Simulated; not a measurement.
# Geometry relaxation, with input and output: Si$_{2}$NH$_{4}$F (part 1 of 2)

System: Si$_{2}$NH$_{4}$F.
Method: PBE0/def2-SVP, RKS.

Figures and captions count atoms from 1; the log counts them from 0 in places.

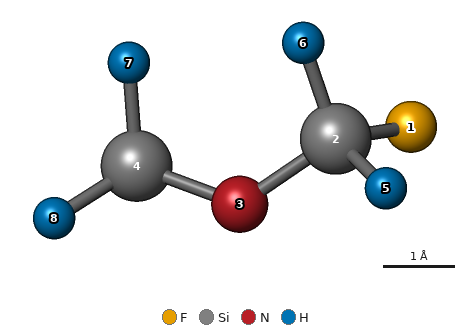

Fig. 1: The structure as given in the input (ball-and-stick view, seen at a tilt; atoms are numbered from 1 in the order of the input). Bond lengths as drawn: F–Si 1.60 Å, H–Si 1.48 to 1.49 Å and N–Si 1.71 to 1.74 Å.

Input file
```yaml
crystal:
  periodic: [false, false, false]
  atoms:
    - {symbol: F, position_ang: [-1.778200, 1.208900, -1.181800]}
    - {symbol: Si, position_ang: [-0.288000, 1.123600, -0.604900]}
    - {symbol: N, position_ang: [0.241500, -0.491400, -0.403000]}
    - {symbol: Si, position_ang: [0.023600, -1.533600, 0.967900]}
    - {symbol: H, position_ang: [0.576300, 1.799100, -1.598800]}
    - {symbol: H, position_ang: [-0.302800, 1.779800, 0.718800]}
    - {symbol: H, position_ang: [-0.246300, -0.650000, 2.136200]}
    - {symbol: H, position_ang: [1.261800, -2.340700, 1.182700]}
basis:
  gaussian:
    orbitals: def2-SVP
hamiltonian:
  xc: pbe0
relax: {}
```

Launched with:
```bash
dft run input.yaml --threads 1 --pin off --max-ram 3480MiB --events-out events.jsonl --progress --plain --runs-dir runs
```

What the program printed
```
The last accepted step is kept in runs//last_step.txt (removed where the run ends without a failure and the disk answers)
Functional definition: PBE0
  name "PBE0"
  parameter a = 0.25
  parameter kappa = 0.804
  parameter beta = 0.06672455060314922
  exchange = (1 - a)*pbe_x(kappa = kappa, mu = beta*pi^2/3) + a*exact_x
  correlation = pbe_c(beta = beta)
860 factors; integrals over basis functions are off by at most 3.5e-4 eV
mean field evaluation 1: about -19997.6959 eV, gradient 6.6e1 eV
mean field evaluation 2: about -19926.6631 eV, gradient 1.5e2 eV
mean field evaluation 4: about -20006.7495 eV, gradient 2.2e1 eV
mean field evaluation 8: about -20007.6846 eV, gradient 5.2e-2 eV
mean field evaluation 16: about -20007.6905 eV, gradient 7.3e-5 eV
mean field -20007.69052320 eV, -735.2690650279 hartree, gradient 7.3e-5 eV, S^2 0.000000; 0 other end points of the search recorded, 0 dependent functions left out
the calculation of the forces begins
reference -20007.69054902 eV, -735.2690659766 hartree; 24, 24 occupied and 60, 60 virtual orbitals, 860 factors
relax step   1: F+E_penalty+E_count = -20007.69052320 eV  Δ(F+E_penalty+E_count) = +0.000e0 eV  max|allowed force component| = 3.891e0 eV/Å  Δτ_max = 0.0000 Å  (27 SCF iters, accepted)
these checks for a lower state are left out or cut short: starts, cluster_reference, orbital_swaps, neighbouring_geometries, increment
860 factors; integrals over basis functions are off by at most 3.5e-4 eV
mean field -20008.44243474 eV, -735.2966972673 hartree, gradient 1.5e-5 eV, S^2 0.000000; 0 other end points of the search recorded, 0 dependent functions left out
[... from here on the field's lines of each further geometry are left out, up to the last ...]
relax step   2: F+E_penalty+E_count = -20008.44243474 eV  Δ(F+E_penalty+E_count) = -7.519e-1 eV  max|allowed force component| = 2.408e0 eV/Å  Δτ_max = 0.1948 Å  (31 SCF iters, accepted)
relax step   3: F+E_penalty+E_count = -20008.78606264 eV  Δ(F+E_penalty+E_count) = -3.436e-1 eV  max|allowed force component| = 6.591e-1 eV/Å  Δτ_max = 0.1948 Å  (30 SCF iters, accepted)
relax step   4: F+E_penalty+E_count = -20008.86996712 eV  Δ(F+E_penalty+E_count) = -8.390e-2 eV  max|allowed force component| = 4.223e-1 eV/Å  Δτ_max = 0.1997 Å  (30 SCF iters, accepted)
relax step   5: F+E_penalty+E_count = -20008.89016308 eV  Δ(F+E_penalty+E_count) = -2.020e-2 eV  max|allowed force component| = 2.677e-1 eV/Å  Δτ_max = 0.0573 Å  (26 SCF iters, accepted)
relax step   6: F+E_penalty+E_count = -20008.90647285 eV  Δ(F+E_penalty+E_count) = -1.631e-2 eV  max|allowed force component| = 2.024e-1 eV/Å  Δτ_max = 0.1103 Å  (28 SCF iters, accepted)
relax step   7: F+E_penalty+E_count = -20008.92082428 eV  Δ(F+E_penalty+E_count) = -1.435e-2 eV  max|allowed force component| = 1.272e-1 eV/Å  Δτ_max = 0.1182 Å  (29 SCF iters, accepted)
relax step   8: F+E_penalty+E_count = -20008.93422498 eV  Δ(F+E_penalty+E_count) = -1.340e-2 eV  max|allowed force component| = 1.277e-1 eV/Å  Δτ_max = 0.1356 Å  (29 SCF iters, accepted)
relax step   9: F+E_penalty+E_count = -20008.94203095 eV  Δ(F+E_penalty+E_count) = -7.806e-3 eV  max|allowed force component| = 2.335e-1 eV/Å  Δτ_max = 0.1951 Å  (28 SCF iters, accepted)
relax step  10: F+E_penalty+E_count = -20008.94168498 eV  Δ(F+E_penalty+E_count) = +3.460e-4 eV  max|allowed force component| = 2.629e-1 eV/Å  Δτ_max = 0.1021 Å  (29 SCF iters, rejected (line search))
relax step  11: F+E_penalty+E_count = -20008.94840404 eV  Δ(F+E_penalty+E_count) = -6.373e-3 eV  max|allowed force component| = 9.308e-2 eV/Å  Δτ_max = 0.0499 Å  (26 SCF iters, accepted)
relax step  12: F+E_penalty+E_count = -20008.95511223 eV  Δ(F+E_penalty+E_count) = -6.708e-3 eV  max|allowed force component| = 8.928e-2 eV/Å  Δτ_max = 0.0996 Å  (28 SCF iters, accepted)
relax step  13: F+E_penalty+E_count = -20008.96353842 eV  Δ(F+E_penalty+E_count) = -8.426e-3 eV  max|allowed force component| = 1.561e-1 eV/Å  Δτ_max = 0.1463 Å  (30 SCF iters, accepted)
relax step  14: F+E_penalty+E_count = -20008.96476003 eV  Δ(F+E_penalty+E_count) = -1.222e-3 eV  max|allowed force component| = 3.850e-1 eV/Å  Δτ_max = 0.1973 Å  (30 SCF iters, accepted)
relax step  15: F+E_penalty+E_count = -20008.99285825 eV  Δ(F+E_penalty+E_count) = -2.810e-2 eV  max|allowed force component| = 1.294e-1 eV/Å  Δτ_max = 0.1999 Å  (30 SCF iters, accepted)
relax step  16: F+E_penalty+E_count = -20009.00423873 eV  Δ(F+E_penalty+E_count) = -1.138e-2 eV  max|allowed force component| = 1.580e-1 eV/Å  Δτ_max = 0.1996 Å  (29 SCF iters, accepted)
relax step  17: F+E_penalty+E_count = -20009.01854274 eV  Δ(F+E_penalty+E_count) = -1.430e-2 eV  max|allowed force component| = 1.118e-1 eV/Å  Δτ_max = 0.1460 Å  (30 SCF iters, accepted)
relax step  18: F+E_penalty+E_count = -20009.02526657 eV  Δ(F+E_penalty+E_count) = -6.724e-3 eV  max|allowed force component| = 7.481e-2 eV/Å  Δτ_max = 0.1151 Å  (29 SCF iters, accepted)
relax step  19: F+E_penalty+E_count = -20009.02427496 eV  Δ(F+E_penalty+E_count) = +9.916e-4 eV  max|allowed force component| = 3.008e-1 eV/Å  Δτ_max = 0.1951 Å  (30 SCF iters, rejected (line search))
relax step  20: F+E_penalty+E_count = -20009.02927266 eV  Δ(F+E_penalty+E_count) = -4.006e-3 eV  max|allowed force component| = 1.500e-2 eV/Å  Δτ_max = 0.0975 Å  (28 SCF iters, accepted)
relax step  21: F+E_penalty+E_count = -20009.03040735 eV  Δ(F+E_penalty+E_count) = -1.135e-3 eV  max|allowed force component| = 1.381e-1 eV/Å  Δτ_max = 0.0976 Å  (28 SCF iters, accepted)
relax step  22: F+E_penalty+E_count = -20009.03062735 eV  Δ(F+E_penalty+E_count) = -2.200e-4 eV  max|allowed force component| = 8.535e-2 eV/Å  Δτ_max = 0.0123 Å  (26 SCF iters, accepted)
relax step  23: F+E_penalty+E_count = -20009.03233232 eV  Δ(F+E_penalty+E_count) = -1.705e-3 eV  max|allowed force component| = 4.004e-2 eV/Å  Δτ_max = 0.0367 Å  (25 SCF iters, accepted)
relax step  24: F+E_penalty+E_count = -20009.03229607 eV  Δ(F+E_penalty+E_count) = +3.625e-5 eV  max|allowed force component| = 1.061e-1 eV/Å  Δτ_max = 0.0223 Å  (25 SCF iters, rejected (line search))
relax step  25: F+E_penalty+E_count = -20009.03247428 eV  Δ(F+E_penalty+E_count) = -1.420e-4 eV  max|allowed force component| = 2.105e-2 eV/Å  Δτ_max = 0.0112 Å  (23 SCF iters, accepted)
relax step  26: F+E_penalty+E_count = -20009.03265305 eV  Δ(F+E_penalty+E_count) = -1.788e-4 eV  max|allowed force component| = 2.020e-2 eV/Å  Δτ_max = 0.0350 Å  (24 SCF iters, accepted)
the calculation of the forces begins
reference -20009.03268762 eV, -735.3183886606 hartree; 24, 24 occupied and 60, 60 virtual orbitals, 860 factors
relax step  27: F+E_penalty+E_count = -20009.03266016 eV  Δ(F+E_penalty+E_count) = -7.116e-6 eV  max|allowed force component| = 4.684e-3 eV/Å  Δτ_max = 0.0034 Å  (20 SCF iters, accepted)
860 factors; integrals over basis functions are off by at most 4.7e-4 eV
mean field evaluation 192: about -20009.0320 eV, gradient 5.1e-1 eV
```

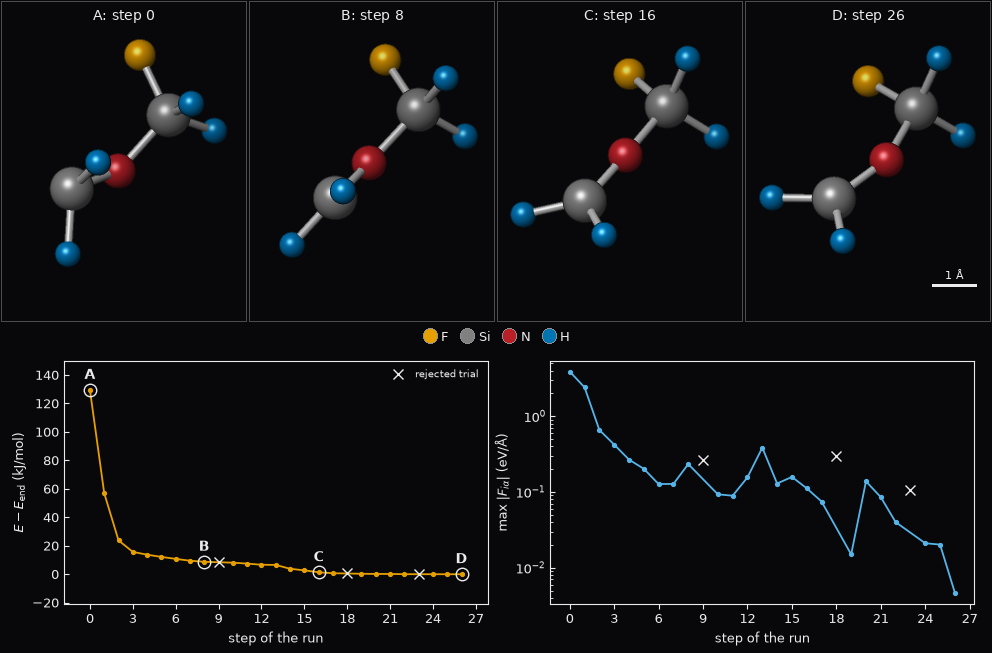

Fig. 2: Frames of the relaxation (ball-and-stick view, seen at a tilt) above the curves, on which the letters mark them (the first geometry is step 0 here and step 1 in the log).

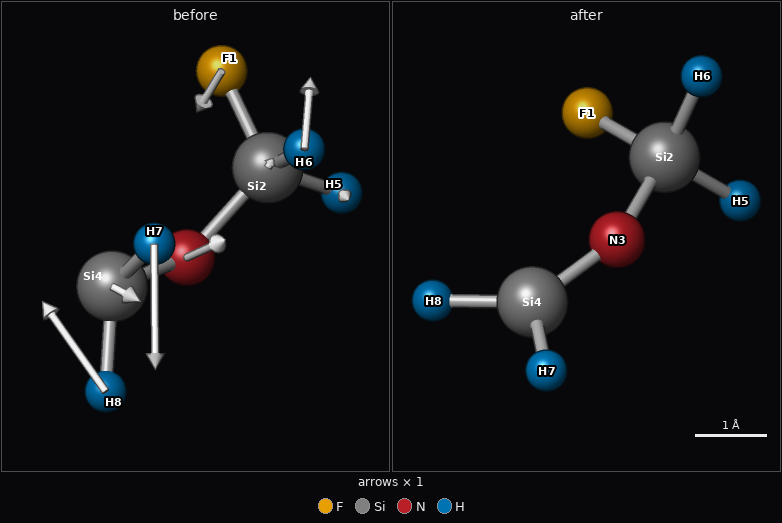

Fig. 3: Before (left) and after (right) the relaxation, at one scale (ball-and-stick view, seen at a tilt). The white arrows give the displacements, at true length. The energy falls by 129.5 kJ/mol in 26 geometry steps. The largest force component goes from 3.9 to 0.0047 eV/Å. The line search rejected the trial steps at points 9, 18, 23 (counted from 0) and went back. The atom that moves furthest after the best rigid fit is H7 (1.79 Å). By element the largest moves are H 1.79 Å, N 1.14 Å, F 0.85 Å, Si 0.51 Å. Among the contacts that change: N3–Si4 1.736 → 1.586 Å, F1–Si2 1.600 → 1.632 Å, Si2–N3 1.712 → 1.693 Å, Si2–H5 1.480 → 1.489 Å. Among the angles that change: Si2–N3–Si4 128.4° → 153.3°, N3–Si4–H8 109.5° → 126.2°, N3–Si4–H7 106.6° → 121.5°. (Atoms are counted from 1 in the order of the input.)

```
mean field -20009.03266016 eV, -735.3183876515 hartree, gradient 7.8e-5 eV, S^2 0.000000; 1 other end points of the search recorded, 0 dependent functions left out
the calculation of the forces begins
reference -20009.03268762 eV, -735.3183886606 hartree; 24, 24 occupied and 60, 60 virtual orbitals, 860 factors
Total energy: -20009.03268762 eV, -735.3183886606 hartree
Atom 0 at    -1.258182     0.501601    -1.760429 Å, force     0.000762     0.001125     0.000376 eV/Å
Atom 1 at    -0.408399     1.260245    -0.592033 Å, force    -0.002302    -0.000037    -0.001533 eV/Å
Atom 2 at     0.212330     0.188891     0.562528 Å, force     0.001774    -0.002273     0.002531 eV/Å
Atom 3 at     0.438613    -1.254526     1.180435 Å, force    -0.000600     0.004684    -0.003039 eV/Å
Atom 4 at     0.703976     1.971957    -1.280596 Å, force    -0.000502    -0.000199     0.000002 eV/Å
Atom 5 at    -1.348975     2.218351     0.052467 Å, force     0.000318     0.000530    -0.000630 eV/Å
Atom 6 at     1.225178    -1.450545     2.426018 Å, force    -0.000467    -0.002486     0.000341 eV/Å
Atom 7 at    -0.076641    -2.540275     0.628710 Å, force     0.001018    -0.001344     0.001951 eV/Å
Dipole moment:     0.237000    -0.465884     0.452054 e Å
```

Trajectory as extended XYZ (Å, eV, eV/Å), 27 frames, from step=1 to step=27
```
8
Properties=species:S:1:pos:R:3:forces:R:3 step=1 energy=-20007.69052
F    -1.7782    1.2089   -1.1818   -0.9562   0.0165  -0.3711
Si   -0.2880    1.1236   -0.6049    0.5410  -0.1996   0.2450
N     0.2415   -0.4914   -0.4030   -0.5683  -3.0104   2.1965
Si    0.0236   -1.5336    0.9679    2.0039   3.8906  -2.7729
H     0.5763    1.7991   -1.5988    0.1493   0.1344   0.0051
H    -0.3028    1.7798    0.7188   -0.0216   0.4348   0.2096
H    -0.2463   -0.6500    2.1362   -0.6176  -0.5240   0.5561
H     1.2618   -2.3407    1.1827   -0.5304  -0.7423  -0.0683
8
Properties=species:S:1:pos:R:3:forces:R:3 step=2 energy=-20008.44244
F    -1.8006    1.2105   -1.1970   -0.5467  -0.0005  -0.2277
Si   -0.3000    1.1110   -0.6195    0.4649  -0.1476   0.2277
N     0.2254   -0.5145   -0.4452   -0.2612  -1.7586   2.0848
Si    0.1645   -1.4001    0.9843    1.2843   2.4079  -2.0837
H     0.5832    1.8108   -1.5888    0.0286   0.0356  -0.0032
H    -0.3055    1.8091    0.7014   -0.0694   0.1613   0.0154
H    -0.3187   -0.6779    2.2242   -0.0897  -0.6520  -0.0442
H     1.2394   -2.4531    1.1576   -0.8108  -0.0461   0.0310
8
Properties=species:S:1:pos:R:3:forces:R:3 step=3 energy=-20008.78606
F    -1.8158    1.1929   -1.2033   -0.1149  -0.0796  -0.0544
Si   -0.3033    1.1020   -0.6222    0.2545   0.1518  -0.0687
N     0.2328   -0.5210   -0.4526   -0.1271   0.0684   0.2362
Si    0.2985   -1.2592    0.9712    0.4444  -0.4237   0.5488
H     0.5811    1.8102   -1.5905   -0.0592   0.0208   0.0244
H    -0.3187    1.8343    0.6914   -0.0612  -0.0273  -0.0964
H    -0.3423   -0.7406    2.2679    0.3225  -0.3414  -0.5270
H     1.1556   -2.5229    1.1552   -0.6591   0.6309  -0.0628
8
Properties=species:S:1:pos:R:3:forces:R:3 step=4 energy=-20008.86997
F    -1.8016    1.1089   -1.2584    0.3343  -0.1075   0.1460
Si   -0.2925    1.1155   -0.6189   -0.3107   0.3819  -0.2954
N     0.2978   -0.4672   -0.3867   -0.0656  -0.0523  -0.0702
Si    0.3436   -1.2569    0.9999    0.0004   0.0786  -0.1092
H     0.5657    1.8537   -1.5834    0.0142   0.0158  -0.0043
H    -0.4030    1.8830    0.6629   -0.0348   0.0087  -0.0020
H    -0.1887   -0.7671    2.2855   -0.1011   0.0971   0.3326
H     0.9666   -2.5742    1.1161    0.1633  -0.4223   0.0025
8
Properties=species:S:1:pos:R:3:forces:R:3 step=5 energy=-20008.89016
F    -1.7810    1.0584   -1.2710    0.0823   0.0298   0.0314
Si   -0.2875    1.1348   -0.6203   -0.2102   0.1607  -0.2024
N     0.2958   -0.4489   -0.3715    0.0427  -0.0623   0.0704
Si    0.3418   -1.2595    1.0045    0.0352   0.0328  -0.0575
H     0.5668    1.8754   -1.5837    0.0423   0.0191  -0.0248
H    -0.4288    1.9181    0.6465   -0.0222   0.0210   0.0197
H    -0.1444   -0.7763    2.3196   -0.0579   0.0666   0.1930
H     0.9251   -2.6063    1.0931    0.0878  -0.2677  -0.0298
8
Properties=species:S:1:pos:R:3:forces:R:3 step=6 energy=-20008.90647
F    -1.7621    1.0181   -1.3185    0.0033   0.0868  -0.0030
Si   -0.2949    1.1589   -0.6274   -0.0362  -0.1047  -0.0651
N     0.2991   -0.4210   -0.3304   -0.0057   0.0515   0.2024
Si    0.3563   -1.2680    1.0265    0.0192  -0.0509  -0.0659
H     0.5767    1.8967   -1.5799    0.0227  -0.0155  -0.0138
H    -0.4888    1.9724    0.6154   -0.0248  -0.0126  -0.0175
H    -0.0564   -0.7924    2.3841    0.0303  -0.0241  -0.0232
H     0.8579   -2.6690    1.0473   -0.0088   0.0695  -0.0138
```

A run of the calculation behind this (8 atoms in its input) took 84 s of wall time on one thread of Arm Neoverse V1. The host was shared with other jobs. The program was a development build.
